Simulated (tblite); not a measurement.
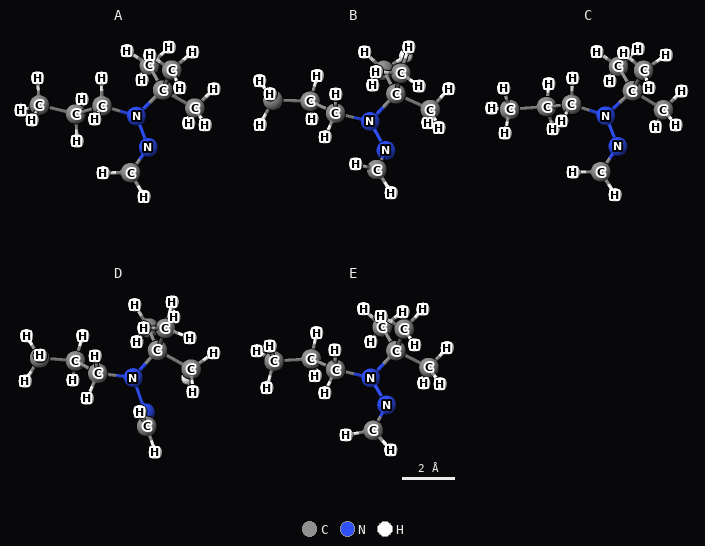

5 geometries from one relaxation of C$_{8}$H$_{18}$N$_{2}$, in shuffled order. Style: ball-and-stick. Shown at a tilt.

These are results of tblite, GFN2-xTB geometry optimisation, gas phase, not measurements. 

Q: Order the frames from highest to lowest energy.

A: D, B, E, C, A. They are steps 0, 20, 53, 86, 178, at +1.940 eV, +0.566 eV, +0.236 eV, +0.064 eV relative to the last. The energy falls by 1.940 eV in 178 geometry steps. An H atom moves most after the best rigid fit: 1.96 Å. By element the largest moves are H 1.96 Å, C 0.80 Å, N 0.44 Å. Some distances before and after: N–N 1.443 → 1.321 Å, C–H 1.137 → 1.087 Å, C–C 1.486 → 1.533 Å, C–H 1.117 → 1.085 Å. Among the angles between lasting bonds that change: C–N–N 113.2° → 125.5°, N–N–C 115.3° → 122.2°, H–C–H 114.9° → 108.7°. Among other motions, groups turn about N–N by about 70°, C–C by about 40°, C–C by about 35°. Cost: 1.7 s on 1 thread of AMD EPYC 9R45 96-Core Processor, on a shared host.
